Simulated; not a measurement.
Consider Ta(111) monolayer.

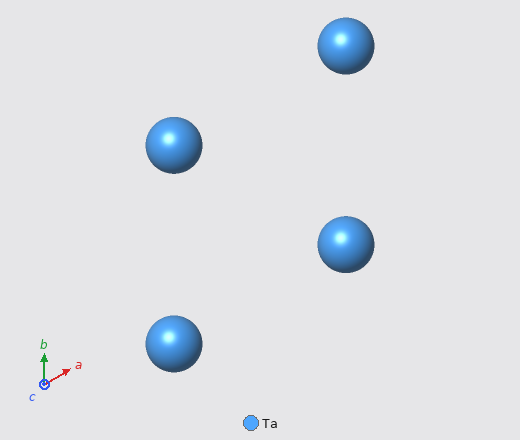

The structure (tantalum blue). 2×2×1 cells are drawn.

The cell holds 1 atom: 1 Ta. Cell: a = 4.681 Å, b = 4.681 Å, c = 18.000 Å, α = 90.0°, β = 90.0°, γ = 60.0°. Vacuum lies along c.

```xyz
1
Lattice="4.6810 0.0000 0.0000 2.3405 4.0539 0.0000 0.0000 0.0000 18.0000" Properties=species:S:1:pos:R:3
Ta    4.6810    2.7026    9.0000
```

Computed with an electronic-structure code: plane-wave DFT, PBE, built-in PAW. Run with metal Ta, face 111, setting 1 layer. The ladder's slabs use the tabulated experimental lattice constant (two decimals; a low-temperature value for the alkali metals). This open face is not relaxed here, and relaxation moves such faces by up to a few tenths of an eV.

Running mean over 0.9555 Å of the planar mean; the ramp of the sawtooth is left out.

Question: What does the calculation give for the electron's electrostatic potential energy less the Fermi level against z?

In the vacuum the potential turns flat, and its height over the Fermi level, 4.24 eV, is the work function of the face beside that plateau.

Table of electron's electrostatic potential energy less the Fermi level by z:

| z (Å) | electron's electrostatic potential energy less the Fermi level (eV) |
| --- | --- |
| 3.0 | 4.24 |
| 3.5 | 4.24 |
| 4.0 | 4.24 |
| 4.5 | 4.24 |
| 5.0 | 4.23 |
| 5.5 | 4.23 |
| 6.0 | 4.20 |
| 6.5 | 4.12 |
| 7.0 | 3.84 |
| 7.5 | 3.02 |
| 8.0 | 0.695 |
| 8.5 | -3.33 |
| 9.0 | -5.64 |
| 9.5 | -3.33 |
| 10.0 | 0.695 |
| 10.5 | 3.02 |
| 11.0 | 3.84 |
| 11.5 | 4.12 |
| 12.0 | 4.20 |
| 12.5 | 4.23 |
| 13.0 | 4.23 |
| 13.5 | 4.24 |
| 14.0 | 4.24 |
| 14.5 | 4.24 |
| 15.0 | 4.24 |

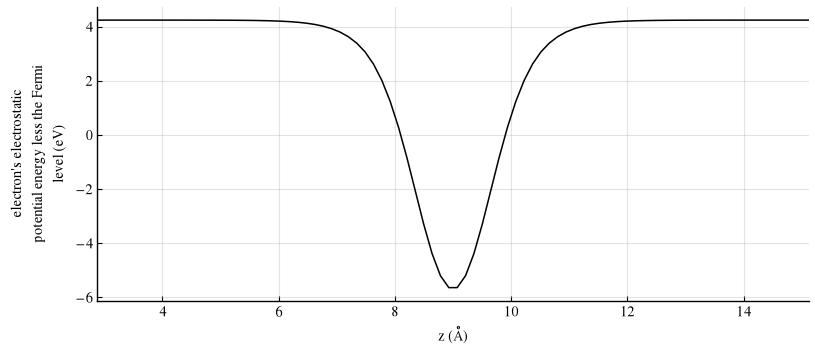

Electron's electrostatic potential energy less the Fermi level against z.

Wall times in the study that this comes from, which may hold more runs than are used here (SCF, PBE, Ta, k-mesh 10×10×1, cutoff 420 eV):

| atoms | hardware | runs | wall time |
| --- | --- | --- | --- |
| 1 | 2 threads of Arm Neoverse N1, shared host | 1 | 13 s |
| 2 | 2 threads of Arm Neoverse N1, overloaded host | 1 | 20 s |
| 3 | 2 threads of Arm Neoverse N1, shared host | 1 | 24 s |
| 4 | 2 threads of Arm Neoverse N1, shared host | 1 | 32 s |
| 5 | 2 threads of Arm Neoverse N1, shared host | 1 | 48 s |
| 6 | 2 threads of Arm Neoverse N1, shared host | 1 | 59 s |
| 8 | 2 threads of Arm Neoverse N1, shared host | 1 | 87 s |
| 10 | 2 threads of Arm Neoverse N1, shared host | 1 | 1.7 min |
| 13 | 2 threads of Arm Neoverse N1, shared host | 1 | 3.1 min |
| 11 | 2 threads of Arm Neoverse N1, shared host | 3 | 95 s to 2.5 min each |

[Logs are printed without paths, hosts, clocks, repeated set-up lines and the standing remarks that a program may print on its own settings, such as how far it seeks lower states.]

[Hosts, paths, dates, database ids (printed as entryN), source tags and the programs' standing remarks are cut or masked in the printed files.]

[Maps of the electrostatic potential energy from the program leave out the sawtooth potential of an applied field or a dipole correction, so their vacuum need not be flat; planar profiles and work functions include it.]
